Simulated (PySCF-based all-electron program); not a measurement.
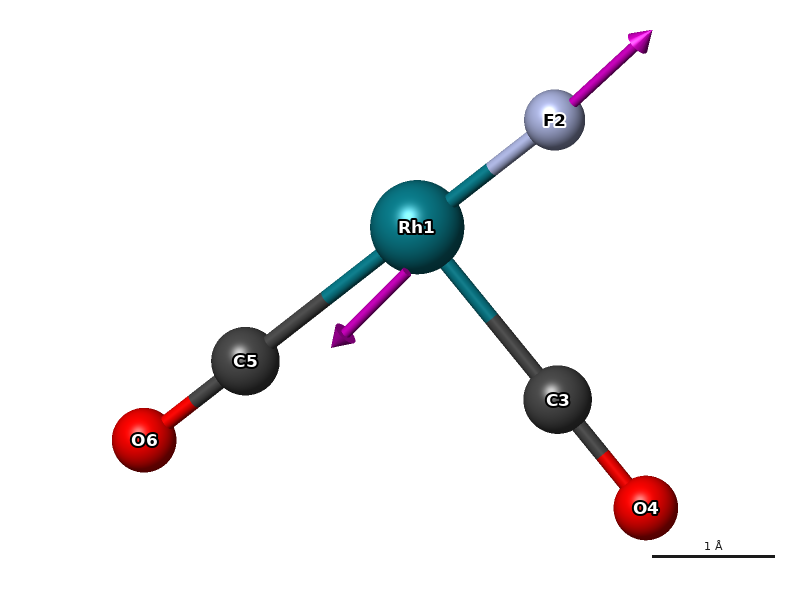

Arrows show the forces on the atoms, 0.05 Å of arrow for 1 eV/Å; forces under a tenth of the largest aren't drawn. Charge 0, singlet. Level of theory: PBE, all-electron, scalar-relativistic (Koelling-Harmon), large uncontracted Gaussian sets (PySCF-based all-electron program).

### Along which bond is the force strongest?

Rh1–F2, now 1.560 Å: the forces push its atoms apart, so a first step downhill lengthens it.

List the force components in the frame of the picture (x right, y up, z towards the viewer), in eV/Å.

```
atom      Fx      Fy     Fz
 Rh1  −12.49  −12.50  −7.68
  F2   13.05   12.03   7.71
  C3   −1.05   −0.29  −0.41
  O4    0.23   −0.06   0.05
  C5    0.54    1.23   0.55
  O6   −0.28   −0.41  −0.21
```
